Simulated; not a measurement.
```sh
dft run in.yaml --threads 2 --pin off --events-out ev --progress --plain --max-ram 4352MiB
```

```yaml
crystal:
  periodic: [false, false, false]
  atoms:
    - {symbol: Si, position_ang: [-0.334604, 0.813319, -0.312806]}
    - {symbol: C, position_ang: [0.370603, -0.897821, 0.288987]}
    - {symbol: Cl, position_ang: [-0.632810, -2.165015, 0.564913]}
    - {symbol: Cl, position_ang: [1.970848, -1.082280, 0.595308]}
    - {symbol: H, position_ang: [-1.537639, 0.465634, -1.089587]}
    - {symbol: H, position_ang: [-0.615163, 1.431507, 1.004732]}
    - {symbol: H, position_ang: [0.778766, 1.434654, -1.051548]}
basis:
  gaussian: {orbitals: def2-TZVPP}
total_charge: 1
hamiltonian: {xc: {name: B3LYP}, dispersion: d4}
```

Work out the structure from the coordinates.

Formula CH₃Cl₂Si⁺. The point group is Cs. Coordination: 1 Si tetrahedral; 1 C trigonal planar.

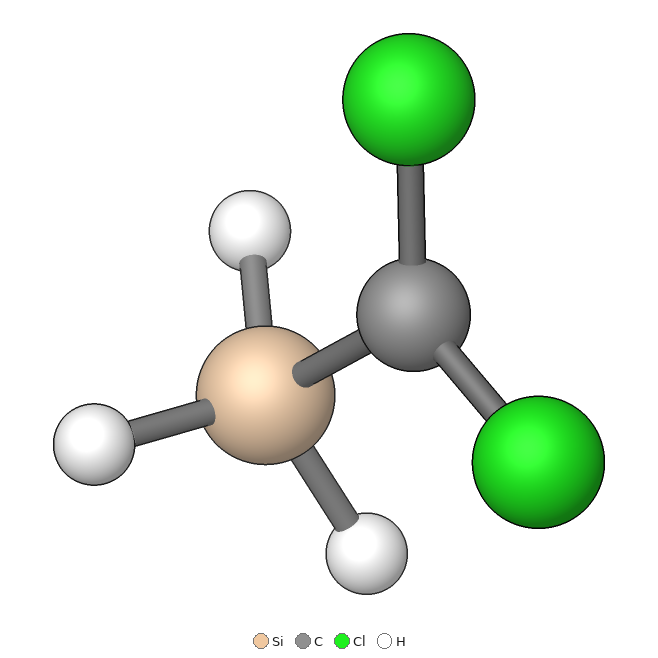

Run time: a run of the B3LYP-D4/def2-TZVPP calculation behind this (7 atoms in its input) needed 3.3 s of wall time on 2 threads of Arm Neoverse V2. The host was shared with other jobs. The program was a development build.
